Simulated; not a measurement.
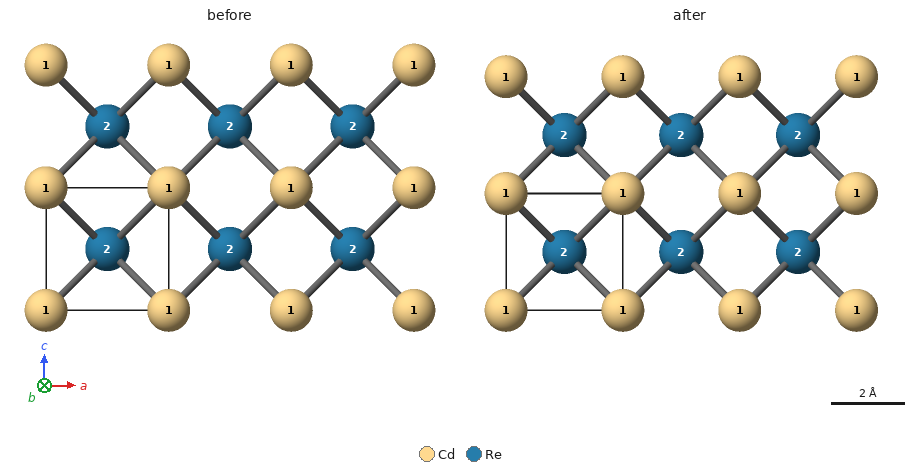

The structure of solid CdRe (built on the caesium chloride_221 type) (coarse preliminary run) before (left) and after (right) a relaxation, at one scale.

The picture is a ball-and-stick view of the cell of the calculation, repeated 3 × 1 × 2 with one cell outlined, seen along the b axis.

Case: caesium chloride type (Pm-3m, No. 221).

Method: DFT PBE, scalar-relativistic, plane waves, PAW. (plane-wave cutoff 420 eV; k-point mesh 6 × 6 × 6; occupations gaussian; smearing width 0.1 eV; no spin polarisation; cell and atoms relaxed; force threshold 0.04 eV/Å; at most 70 steps)

Q: What changed between the two?

A: After 2 accepted moves (3 points after the start) the energy has fallen by 174 meV per atom. All forces vanish by symmetry, so only the cell relaxes. Pressure: −17.98 GPa at the start and −0.24 GPa at the end. At 1 point the geometry stayed and the basis and grid were re-selected for the new cell (energy shift of 1.4 meV per atom at most each time). No atom moves by more than 0.005 Å relative to the cell. Cell: a = b = c 3.398 → 3.238 Å (−4.7 %). Volume −13.5 %. Among the contacts that change: Cd1–Re2 2.943 → 2.804 Å. The space group stays Pm-3m (No. 221). Cost: 2.5 s on 1 thread of Intel(R) Xeon(R) 6975P-C (Granite Rapids), on a shared host, peak memory 0.36 GiB.
